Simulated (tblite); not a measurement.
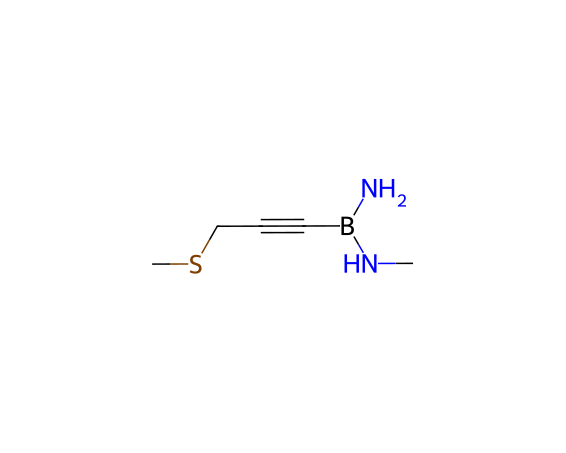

Source: calculation with tblite.

2D structure.

### Write the SMILES.

CNB(N)C#CCSC

### Give the formula, hydrogens included.

C5H11BN2S.

### An optimisation with GFN2-xTB gave a structure of which point group?

C1. Other conformers may differ.

Cost: the GFN2-xTB harmonic vibrations run behind this (20 atoms in its input) needed 0.68 s (wall time) on one thread of Arm Neoverse V2, with a peak memory of 0.18 GiB. The host was shared with other jobs.
